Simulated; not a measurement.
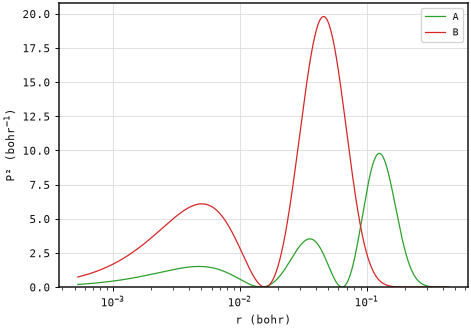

The americium ion Am⁷⁷⁺ in the configuration [Ar]. Level of theory: scalar-relativistic Kohn-Sham, PBE, spin-polarised, spherical densities, finite nucleus. Computed with the in-house radial solver.

The plot shows the radial probability densities P² of 2s and 3s.

Which curve belongs to which orbital?

A is 3s; B is 2s. 2s: outer maximum at 0.0458 bohr, ⟨r⟩ = 0.0542 bohr, 1 node, eigenvalue −30.42 keV; 3s: outer maximum at 0.126 bohr, ⟨r⟩ = 0.133 bohr, 2 nodes, eigenvalue −11.94 keV.

Cost: the run behind this took 0.13 s of wall time on one thread (processor not recorded).
